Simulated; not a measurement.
# (10,0) C nanotube: bands under strain, part 3 of 3

What gap, if any, does the (10,0) C nanotube have, and how does it change under strain?

DFT PBE, plane waves, PAW; relaxation of a wire's period (the session's first sound run).

So far, band gap (eV): step 3 (the perfect wire) 0.763; step 4 (relaxing the atoms, period over the relaxed period 0.96, k-mesh …) 0.302.

## (5) Strain along the wire, period over the relaxed period 0.98, k-mesh 1×1×15

Level of this step: DFT PBE, plane waves, PAW; relaxation at a fixed period.

The period is set to 0.98 times the relaxed one and the atoms relax within it: strain changes bond lengths and angles, which shifts the bands against each other. Against the first PBE run of this kind, the mesh along the wire has 15 points against 19.

The cell differs from the one that the last finished run ended in (c 4.101 → 4.187 Å).

The input, input.yaml:

```yaml
crystal:
  lattice:
    - [14.629, 0.0, 0.0]
    - [0.0, 14.629, 0.0]
    - [0.0, 0.0, 4.1869265774]
  atoms:
    - { symbol: C, position: [0.229514593, 0.5, 0.000245592] }
    - { symbol: C, position: [0.281175446, 0.658984938, 0.000246588] }
    - { symbol: C, position: [0.281175446, 0.341015062, 0.000246588] }
    - { symbol: C, position: [0.416416228, 0.757245879, 0.000248994] }
    - { symbol: C, position: [0.416416228, 0.242754121, 0.000248994] }
    - { symbol: C, position: [0.583583772, 0.757245879, 0.000248994] }
    - { symbol: C, position: [0.583583772, 0.242754121, 0.000248994] }
    - { symbol: C, position: [0.718824554, 0.658984938, 0.000246588] }
    - { symbol: C, position: [0.718824554, 0.341015062, 0.000246588] }
    - { symbol: C, position: [0.770485407, 0.5, 0.000245592] }
    - { symbol: C, position: [0.229514593, 0.5, 0.333087741] }
    - { symbol: C, position: [0.281175446, 0.658984938, 0.333086745] }
    - { symbol: C, position: [0.281175446, 0.341015062, 0.333086745] }
    - { symbol: C, position: [0.416416228, 0.757245879, 0.333084339] }
    - { symbol: C, position: [0.416416228, 0.242754121, 0.333084339] }
    - { symbol: C, position: [0.583583772, 0.757245879, 0.333084339] }
    - { symbol: C, position: [0.583583772, 0.242754121, 0.333084339] }
    - { symbol: C, position: [0.718824554, 0.658984938, 0.333086745] }
    - { symbol: C, position: [0.718824554, 0.341015062, 0.333086745] }
    - { symbol: C, position: [0.770485407, 0.5, 0.333087741] }
    - { symbol: C, position: [0.242754121, 0.583583772, 0.500248994] }
    - { symbol: C, position: [0.242754121, 0.416416228, 0.500248994] }
    - { symbol: C, position: [0.341015062, 0.718824554, 0.500246588] }
    - { symbol: C, position: [0.341015062, 0.281175446, 0.500246588] }
    - { symbol: C, position: [0.5, 0.770485407, 0.500245592] }
    - { symbol: C, position: [0.5, 0.229514593, 0.500245592] }
    - { symbol: C, position: [0.658984938, 0.718824554, 0.500246588] }
    - { symbol: C, position: [0.658984938, 0.281175446, 0.500246588] }
    - { symbol: C, position: [0.757245879, 0.583583772, 0.500248994] }
    - { symbol: C, position: [0.757245879, 0.416416228, 0.500248994] }
    - { symbol: C, position: [0.242754121, 0.583583772, 0.833084339] }
    - { symbol: C, position: [0.242754121, 0.416416228, 0.833084339] }
    - { symbol: C, position: [0.341015062, 0.718824554, 0.833086745] }
    - { symbol: C, position: [0.341015062, 0.281175446, 0.833086745] }
    - { symbol: C, position: [0.5, 0.770485407, 0.833087741] }
    - { symbol: C, position: [0.5, 0.229514593, 0.833087741] }
    - { symbol: C, position: [0.658984938, 0.718824554, 0.833086745] }
    - { symbol: C, position: [0.658984938, 0.281175446, 0.833086745] }
    - { symbol: C, position: [0.757245879, 0.583583772, 0.833084339] }
    - { symbol: C, position: [0.757245879, 0.416416228, 0.833084339] }
kpoints:
  mp_grid: { grid: [1, 1, 15] }
  band_path: { path: ["Γ", Z], npoints: 90 }
scf:
  occupations: { method: fermi_dirac, width: 0.05 }
hamiltonian:
  xc: pbe
relax:
  max_steps: 40
  f_tol: 0.02
output:
  stress: true
```

Started as:

```bash
$ dft run input.yaml --threads 4 --pin off --max-ram 16384MiB --backend cpu --events-out ev --progress --plain --runs-dir out
```

Numbers of over 12 decimals in the logs are rounded to 6 here.

Output:

```text
[...]
Crystal: 40 atoms, lattice volume = 896.034 Å³
Basis set: ecut = 420 eV, 17497 PW (Γ), exchange–correlation on 200×200×60 points (8 copies of the dense FFT grid, shifted against one another)
Bands: 120, of which v1, the nominal top of the filled ones, is band 80 counted from 1 (79 counted from 0)
Symmetry: 16 space group operations
[...]
- { symbol: C, position: [0.583915, 0.758263, -0.000520995] }
    - { symbol: C, position: [0.583915, 0.241737, -0.000520995] }
    - { symbol: C, position: [0.719691, 0.659615, -0.000523238] }
[...]
- { symbol: C, position: [0.659615, 0.719691, 0.833857] }
    - { symbol: C, position: [0.659615, 0.280309, 0.833857] }
    - { symbol: C, position: [0.758263, 0.583915, 0.833854] }
    - { symbol: C, position: [0.758263, 0.416085, 0.833854] }
[key lines of the parts left out:]
SCF converged after 3 iterations
Free energy (F): -10032.178018 eV
Fermi energy:    0.237600 eV
P = ⅓ Tr σ = 2.7131 GPa (27.131 kbar)
```

It took 2.8 min on 4 threads of Arm Neoverse V2, shared host; peak memory 5.3 GiB.

The steps of the relaxation:

| step | energy less that of the first step (eV) | largest force component (eV/Å) |
| --- | --- | --- |
| 1 | 0.0000 | 0.3301 |
| 2 | -0.0311 | 0.1568 |
| 3 | -0.0363 | 0.0024 |
| 4 | -0.0363 | 0.0025 |

Forces are held to the 16 operations that the run works with; a distortion that breaks them can't arise in this run.

The atoms that moved most (Å):

| atom | dx | dy | dz | length |
| --- | --- | --- | --- | --- |
| C3 | -0.013 | -0.009 | -0.003 | 0.016 |
| C34 | -0.009 | -0.013 | 0.003 | 0.016 |
| C13 | -0.013 | -0.009 | 0.003 | 0.016 |
| C24 | -0.009 | -0.013 | -0.003 | 0.016 |
| C2 | -0.013 | 0.009 | -0.003 | 0.016 |
| C38 | 0.009 | -0.013 | 0.003 | 0.016 |
| C12 | -0.013 | 0.009 | 0.003 | 0.016 |
| C28 | 0.009 | -0.013 | -0.003 | 0.016 |

Final coordinates:

```xyz
40
Lattice="14.6290 0.0000 0.0000 0.0000 14.6290 0.0000 0.0000 0.0000 4.1869" Properties=species:S:1:pos:R:3
C     3.3419    7.3145   -0.0022
C     4.1006    9.6495   -0.0022
C     4.1006    4.9795   -0.0022
C     6.0869   11.0926   -0.0022
C     6.0869    3.5364   -0.0022
C     8.5421   11.0926   -0.0022
C     8.5421    3.5364   -0.0022
C    10.5284    9.6495   -0.0022
C    10.5284    4.9795   -0.0022
C    11.2871    7.3145   -0.0022
C     3.3419    7.3145    1.3978
C     4.1006    9.6495    1.3978
C     4.1006    4.9795    1.3978
C     6.0869   11.0926    1.3978
C     6.0869    3.5364    1.3978
C     8.5421   11.0926    1.3978
C     8.5421    3.5364    1.3978
C    10.5284    9.6495    1.3978
C    10.5284    4.9795    1.3978
C    11.2871    7.3145    1.3978
C     3.5364    8.5421    2.0913
C     3.5364    6.0869    2.0913
C     4.9795   10.5284    2.0913
C     4.9795    4.1006    2.0913
C     7.3145   11.2871    2.0913
C     7.3145    3.3419    2.0913
C     9.6495   10.5284    2.0913
C     9.6495    4.1006    2.0913
C    11.0926    8.5421    2.0913
C    11.0926    6.0869    2.0913
C     3.5364    8.5421    3.4913
C     3.5364    6.0869    3.4913
C     4.9795   10.5284    3.4913
C     4.9795    4.1006    3.4913
C     7.3145   11.2871    3.4913
C     7.3145    3.3419    3.4913
C     9.6495   10.5284    3.4913
C     9.6495    4.1006    3.4913
C    11.0926    8.5421    3.4913
C    11.0926    6.0869    3.4913
```

The electronic bands at the labelled points (eV, zero at the Fermi level; v1 is the highest filled band, c1 the lowest empty one):

| point | v4 | v3 | v2 | v1 | c1 | c2 | c3 | c4 |
| --- | --- | --- | --- | --- | --- | --- | --- | --- |
| Γ | -1.05 | -1.04 | -0.27 | -0.27 | 0.27 | 0.27 | 0.59 | 0.77 |
| Z | -2.96 | -2.96 | -2.29 | -2.29 | 1.80 | 1.80 | 2.63 | 2.63 |

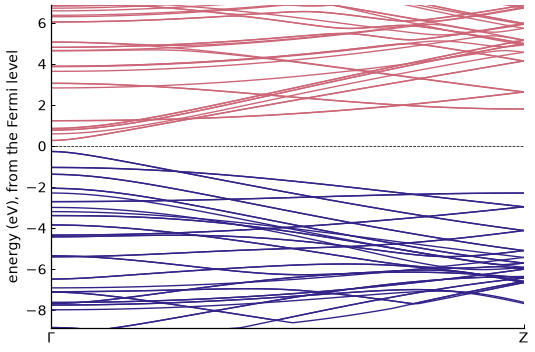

Electronic bands along the path; lines of filled and empty bands in two colours.

The gap is 0.537 eV, against 0.763 eV under PBE at the relaxed period.

## (6) Strain along the wire, period over the relaxed period 1.02, k-mesh 1×1×14

The period is set to 1.02 times the relaxed one and the atoms relax within it: strain changes bond lengths and angles, which shifts the bands against each other. Against the first PBE run of this kind, the mesh along the wire has 14 points against 19.

The cell differs from the one that the last finished run ended in (c 4.187 → 4.358 Å).

Edit input.yaml of step 5 so:

```diff
@@ -4,3 +4,3 @@
     - [0.0, 14.629, 0.0]
-    - [0.0, 0.0, 4.1869265774]
+    - [0.0, 0.0, 4.3578215397]
   atoms:
@@ -47,3 +47,3 @@
 kpoints:
-  mp_grid: { grid: [1, 1, 15] }
+  mp_grid: { grid: [1, 1, 14] }
   band_path: { path: ["Γ", Z], npoints: 90 }
```

Output:

```text
[...]
Crystal: 40 atoms, lattice volume = 932.607 Å³
Basis set: ecut = 420 eV, 18299 PW (Γ), exchange–correlation on 200×200×60 points (8 copies of the dense FFT grid, shifted against one another)
Bands: 120, of which v1, the nominal top of the filled ones, is band 80 counted from 1 (79 counted from 0)
Symmetry: 16 space group operations
[...]
- { symbol: C, position: [0.583290, 0.756340, 0.000757418] }
    - { symbol: C, position: [0.583290, 0.243660, 0.000757418] }
    - { symbol: C, position: [0.718055, 0.658427, 0.000755674] }
[...]
- { symbol: C, position: [0.658427, 0.718055, 0.832578] }
    - { symbol: C, position: [0.658427, 0.281945, 0.832578] }
    - { symbol: C, position: [0.756340, 0.583290, 0.832576] }
    - { symbol: C, position: [0.756340, 0.416710, 0.832576] }
[key lines of the parts left out:]
SCF converged after 3 iterations
Free energy (F): -10032.203692 eV
Fermi energy:    -0.036459 eV
P = ⅓ Tr σ = -2.4729 GPa (-24.729 kbar)
```

The job ended after 3.1 min (4 threads; peak memory 5.5 GiB; 12 min of CPU time).

Step by step:

| step | energy less that of the first step (eV) | largest force component (eV/Å) |
| --- | --- | --- |
| 1 | 0.0000 | 0.1953 |
| 2 | -0.0189 | 0.0899 |
| 3 | -0.0209 | 0.0166 |
| 4 | -0.0209 | 0.0166 |

The run keeps the 16 symmetry operations that it works with, so distortions that break them were not tested.

The atoms that moved most (Å):

| atom | dx | dy | dz | length |
| --- | --- | --- | --- | --- |
| C35 | 0.000 | -0.014 | -0.002 | 0.014 |
| C25 | 0.000 | -0.014 | 0.002 | 0.014 |
| C10 | -0.014 | 0.000 | 0.002 | 0.014 |
| C20 | -0.014 | 0.000 | -0.002 | 0.014 |
| C36 | 0.000 | 0.014 | -0.002 | 0.014 |
| C26 | 0.000 | 0.014 | 0.002 | 0.014 |
| C1 | 0.014 | 0.000 | 0.002 | 0.014 |
| C11 | 0.014 | 0.000 | -0.002 | 0.014 |

Final coordinates:

```cif
data_structure
_symmetry_space_group_name_H-M 'P 1'
_symmetry_Int_Tables_number 1
_cell_length_a 14.6290
_cell_length_b 14.6290
_cell_length_c 4.3578
_cell_angle_alpha 90.000
_cell_angle_beta 90.000
_cell_angle_gamma 90.000
_cell_volume 932.61
loop_
_atom_site_label
_atom_site_type_symbol
_atom_site_fract_x
_atom_site_fract_y
_atom_site_fract_z
_atom_site_occupancy
C1 C 0.23047 0.50000 0.00075 1
C2 C 0.28194 0.65843 0.00076 1
C3 C 0.28194 0.34157 0.00076 1
C4 C 0.41671 0.75634 0.00076 1
C5 C 0.41671 0.24366 0.00076 1
C6 C 0.58329 0.75634 0.00076 1
C7 C 0.58329 0.24366 0.00076 1
C8 C 0.71806 0.65843 0.00076 1
C9 C 0.71806 0.34157 0.00076 1
C10 C 0.76953 0.50000 0.00075 1
C11 C 0.23047 0.50000 0.33258 1
C12 C 0.28194 0.65843 0.33258 1
C13 C 0.28194 0.34157 0.33258 1
C14 C 0.41671 0.75634 0.33258 1
C15 C 0.41671 0.24366 0.33258 1
C16 C 0.58329 0.75634 0.33258 1
C17 C 0.58329 0.24366 0.33258 1
C18 C 0.71806 0.65843 0.33258 1
C19 C 0.71806 0.34157 0.33258 1
C20 C 0.76953 0.50000 0.33258 1
C21 C 0.24366 0.58329 0.50076 1
C22 C 0.24366 0.41671 0.50076 1
C23 C 0.34157 0.71806 0.50076 1
C24 C 0.34157 0.28194 0.50076 1
C25 C 0.50000 0.76953 0.50075 1
C26 C 0.50000 0.23047 0.50075 1
C27 C 0.65843 0.71806 0.50076 1
C28 C 0.65843 0.28194 0.50076 1
C29 C 0.75634 0.58329 0.50076 1
C30 C 0.75634 0.41671 0.50076 1
C31 C 0.24366 0.58329 0.83258 1
C32 C 0.24366 0.41671 0.83258 1
C33 C 0.34157 0.71806 0.83258 1
C34 C 0.34157 0.28194 0.83258 1
C35 C 0.50000 0.76953 0.83258 1
C36 C 0.50000 0.23047 0.83258 1
C37 C 0.65843 0.71806 0.83258 1
C38 C 0.65843 0.28194 0.83258 1
C39 C 0.75634 0.58329 0.83258 1
C40 C 0.75634 0.41671 0.83258 1
```

The electronic bands at the labelled points (eV, zero at the Fermi level; v1 is the highest filled band, c1 the lowest empty one):

| point | v4 | v3 | v2 | v1 | c1 | c2 | c3 | c4 |
| --- | --- | --- | --- | --- | --- | --- | --- | --- |
| Γ | -0.73 | -0.72 | -0.49 | -0.49 | 0.50 | 0.50 | 0.65 | 0.84 |
| Z | -2.71 | -2.71 | -2.01 | -2.01 | 1.83 | 1.83 | 2.66 | 2.66 |

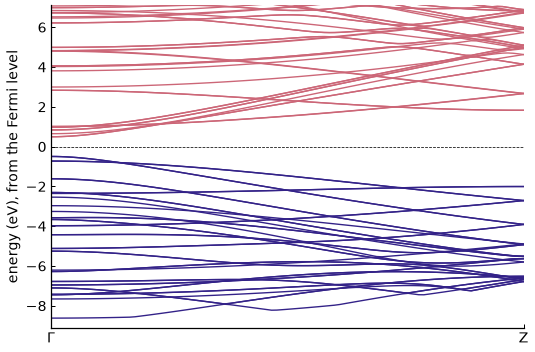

Electronic bands along the path; lines of filled and empty bands in two colours.

The gap is 0.990 eV, against 0.763 eV under PBE at the relaxed period.

## (7) Strain along the wire, period over the relaxed period 1.04, k-mesh 1×1×14

The period is set to 1.04 times the relaxed one and the atoms relax within it: strain changes bond lengths and angles, which shifts the bands against each other. Against the first PBE run of this kind, the mesh along the wire has 14 points against 19.

The cell differs from the one that the last finished run ended in (c 4.358 → 4.443 Å).

Edit input.yaml of step 6 so:

```diff
@@ -4,3 +4,3 @@
     - [0.0, 14.629, 0.0]
-    - [0.0, 0.0, 4.3578215397]
+    - [0.0, 0.0, 4.4432690209]
   atoms:
```

Output:

```text
[...]
Crystal: 40 atoms, lattice volume = 950.894 Å³
Basis set: ecut = 420 eV, 18731 PW (Γ), exchange–correlation on 200×200×60 points (8 copies of the dense FFT grid, shifted against one another)
Bands: 120, of which v1, the nominal top of the filled ones, is band 80 counted from 1 (79 counted from 0)
Symmetry: 16 space group operations
[...]
- { symbol: C, position: [0.583057, 0.755623, 0.00111539] }
    - { symbol: C, position: [0.583057, 0.244377, 0.00111539] }
    - { symbol: C, position: [0.717447, 0.657984, 0.00111271] }
[...]
- { symbol: C, position: [0.657984, 0.717447, 0.832221] }
    - { symbol: C, position: [0.657984, 0.282553, 0.832221] }
    - { symbol: C, position: [0.755623, 0.583057, 0.832218] }
    - { symbol: C, position: [0.755623, 0.416943, 0.832218] }
[key lines of the parts left out:]
SCF converged after 5 iterations
Free energy (F): -10030.957774 eV
Fermi energy:    -0.137916 eV
P = ⅓ Tr σ = -4.7502 GPa (-47.502 kbar)
```

Wall time 3.1 min (4 threads); peak memory 5.6 GiB; 12 min of CPU time.

The steps of the relaxation:

| step | energy less that of the first step (eV) | largest force component (eV/Å) |
| --- | --- | --- |
| 1 | 0.0000 | 0.2811 |
| 2 | -0.0581 | 0.1213 |
| 3 | -0.0621 | 0.0327 |
| 4 | -0.0624 | 0.0002 |

The run keeps the 16 symmetry operations that it works with, so distortions that break them were not tested.

The atoms that moved most (Å):

| atom | dx | dy | dz | length |
| --- | --- | --- | --- | --- |
| C11 | 0.025 | 0.000 | -0.004 | 0.025 |
| C1 | 0.025 | 0.000 | 0.004 | 0.025 |
| C26 | 0.000 | 0.025 | 0.004 | 0.025 |
| C36 | 0.000 | 0.025 | -0.004 | 0.025 |
| C20 | -0.025 | 0.000 | -0.004 | 0.025 |
| C10 | -0.025 | 0.000 | 0.004 | 0.025 |
| C25 | 0.000 | -0.025 | 0.004 | 0.025 |
| C35 | 0.000 | -0.025 | -0.004 | 0.025 |

Final coordinates:

```cif
data_structure
_symmetry_space_group_name_H-M 'P 1'
_symmetry_Int_Tables_number 1
_cell_length_a 14.6290
_cell_length_b 14.6290
_cell_length_c 4.4433
_cell_angle_alpha 90.000
_cell_angle_beta 90.000
_cell_angle_gamma 90.000
_cell_volume 950.89
loop_
_atom_site_label
_atom_site_type_symbol
_atom_site_fract_x
_atom_site_fract_y
_atom_site_fract_z
_atom_site_occupancy
C1 C 0.23122 0.50000 0.00111 1
C2 C 0.28255 0.65798 0.00111 1
C3 C 0.28255 0.34202 0.00111 1
C4 C 0.41694 0.75562 0.00112 1
C5 C 0.41694 0.24438 0.00112 1
C6 C 0.58306 0.75562 0.00112 1
C7 C 0.58306 0.24438 0.00112 1
C8 C 0.71745 0.65798 0.00111 1
C9 C 0.71745 0.34202 0.00111 1
C10 C 0.76878 0.50000 0.00111 1
C11 C 0.23122 0.50000 0.33222 1
C12 C 0.28255 0.65798 0.33222 1
C13 C 0.28255 0.34202 0.33222 1
C14 C 0.41694 0.75562 0.33222 1
C15 C 0.41694 0.24438 0.33222 1
C16 C 0.58306 0.75562 0.33222 1
C17 C 0.58306 0.24438 0.33222 1
C18 C 0.71745 0.65798 0.33222 1
C19 C 0.71745 0.34202 0.33222 1
C20 C 0.76878 0.50000 0.33222 1
C21 C 0.24438 0.58306 0.50112 1
C22 C 0.24438 0.41694 0.50112 1
C23 C 0.34202 0.71745 0.50111 1
C24 C 0.34202 0.28255 0.50111 1
C25 C 0.50000 0.76878 0.50111 1
C26 C 0.50000 0.23122 0.50111 1
C27 C 0.65798 0.71745 0.50111 1
C28 C 0.65798 0.28255 0.50111 1
C29 C 0.75562 0.58306 0.50112 1
C30 C 0.75562 0.41694 0.50112 1
C31 C 0.24438 0.58306 0.83222 1
C32 C 0.24438 0.41694 0.83222 1
C33 C 0.34202 0.71745 0.83222 1
C34 C 0.34202 0.28255 0.83222 1
C35 C 0.50000 0.76878 0.83222 1
C36 C 0.50000 0.23122 0.83222 1
C37 C 0.65798 0.71745 0.83222 1
C38 C 0.65798 0.28255 0.83222 1
C39 C 0.75562 0.58306 0.83222 1
C40 C 0.75562 0.41694 0.83222 1
```

Electronic bands along the path, in eV, zero at the Fermi level; v1 is the highest filled band, c1 the lowest empty one:

| point | v4 | v3 | v2 | v1 | c1 | c2 | c3 | c4 |
| --- | --- | --- | --- | --- | --- | --- | --- | --- |
| Γ | -0.63 | -0.63 | -0.61 | -0.60 | 0.58 | 0.58 | 0.65 | 0.84 |
| Z | -2.62 | -2.62 | -1.89 | -1.89 | 1.79 | 1.79 | 2.64 | 2.64 |

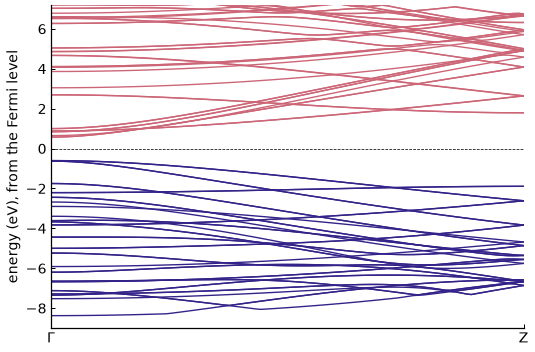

Electronic bands along the path; lines of filled and empty bands in two colours.

The gap is 1.18 eV, against 0.763 eV under PBE at the relaxed period.

## (8) At a strained period, period over the relaxed period 1.06, k-mesh 1×1×14

The period is set to 1.06 times the relaxed one and the atoms relax within it: strain changes bond lengths and angles, which shifts the bands against each other. Against the first PBE run of this kind, the mesh along the wire has 14 points against 19.

The cell differs from the one that the last finished run ended in (c 4.443 → 4.529 Å).

Edit input.yaml of step 7 so:

```diff
@@ -4,3 +4,3 @@
     - [0.0, 14.629, 0.0]
-    - [0.0, 0.0, 4.4432690209]
+    - [0.0, 0.0, 4.5287165021]
   atoms:
```

Output:

```text
[...]
Crystal: 40 atoms, lattice volume = 969.180 Å³
Basis set: ecut = 420 eV, 19019 PW (Γ), exchange–correlation on 200×200×64 points (8 copies of the dense FFT grid, shifted against one another)
Bands: 120, of which v1, the nominal top of the filled ones, is band 80 counted from 1 (79 counted from 0)
Symmetry: 16 space group operations
[...]
- { symbol: C, position: [0.582853, 0.754996, 0.00118943] }
    - { symbol: C, position: [0.582853, 0.245004, 0.00118943] }
    - { symbol: C, position: [0.716911, 0.657595, 0.00118729] }
[...]
- { symbol: C, position: [0.657595, 0.716911, 0.832146] }
    - { symbol: C, position: [0.657595, 0.283089, 0.832146] }
    - { symbol: C, position: [0.754996, 0.582853, 0.832144] }
    - { symbol: C, position: [0.754996, 0.417147, 0.832144] }
[key lines of the parts left out:]
SCF converged after 4 iterations
Free energy (F): -10028.978663 eV
Fermi energy:    -0.151411 eV
P = ⅓ Tr σ = -6.7690 GPa (-67.690 kbar)
```

It took 3.3 min on 4 threads; peak memory 5.7 GiB.

Electronic bands along the path, in eV, zero at the Fermi level; v1 is the highest filled band, c1 the lowest empty one:

| point | v4 | v3 | v2 | v1 | c1 | c2 | c3 | c4 |
| --- | --- | --- | --- | --- | --- | --- | --- | --- |
| Γ | -0.85 | -0.85 | -0.56 | -0.56 | 0.58 | 0.58 | 0.58 | 0.66 |
| Z | -2.60 | -2.60 | -1.86 | -1.86 | 1.66 | 1.66 | 2.51 | 2.51 |

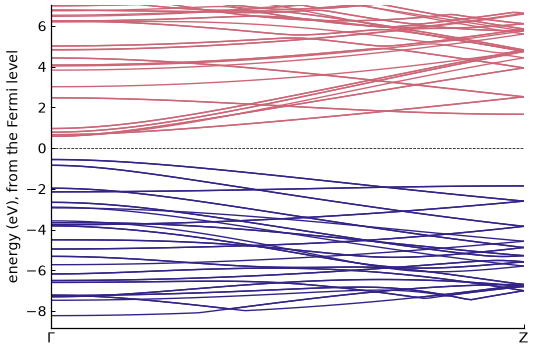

Electronic bands along the path; lines of filled and empty bands in two colours.

The gap is 1.14 eV, against 0.763 eV under PBE at the relaxed period.

## (9) The series together

Times are for 4 threads of Arm Neoverse V2, shared host. The runs compared:

| no. | period over the relaxed period | k-mesh | free energy less the lowest (eV) | pressure (GPa) | band gap (eV) | time | memory (GiB) |
| --- | --- | --- | --- | --- | --- | --- | --- |
| 1 | 0.96 | 1×1×15 | 1.452 | 5.658 | 0.3020 | 2.8 min | 5.3 |
| 2 | 0.98 | 1×1×15 | 0.02567 | 2.713 | 0.5370 | 2.8 min | 5.3 |
| 3 | 1.02 | 1×1×14 | 0 | -2.473 | 0.9898 | 3.1 min | 5.5 |
| 4 | 1.04 | 1×1×14 | 1.246 | -4.750 | 1.176 | 3.1 min | 5.6 |
| 5 | 1.06 | 1×1×14 | 3.225 | -6.769 | 1.139 | 3.3 min | 5.7 |

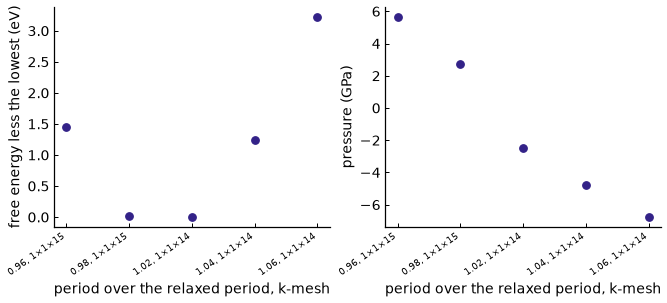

The series as plots.

## (10) Results

```
cell length, PBE           : 4.272 Å
gap, PBE                   : 0.763 eV
gap, period scaled by 0.96 : 0.302 eV
gap, period scaled by 0.98 : 0.537 eV
gap, period scaled by 1.02 : 0.990 eV
gap, period scaled by 1.04 : 1.18 eV
gap, period scaled by 1.06 : 1.14 eV
```

**Reading.** Under PBE the cell's length is 4.27 Å, and a gap of 0.76 eV makes it a semiconductor. Strain matters: under PBE the gap goes from 0.76 eV to 0.302 eV at 0.96 times the period, 0.537 eV at 0.98 times the period, 0.990 eV at 1.02 times the period, 1.18 eV at 1.04 times the period and 1.14 eV at 1.06 times the period. Where the gap is under about 0.35 eV, the smearing of 0.05 eV partly fills the band edges in the SCF.

[Logs are printed without paths, hosts, clocks, repeated set-up lines and the standing remarks that a program may print on its own settings, such as how far it seeks lower states.]

[Hosts, paths, dates, database ids (printed as entryN), source tags and the programs' standing remarks are cut or masked in the printed files.]
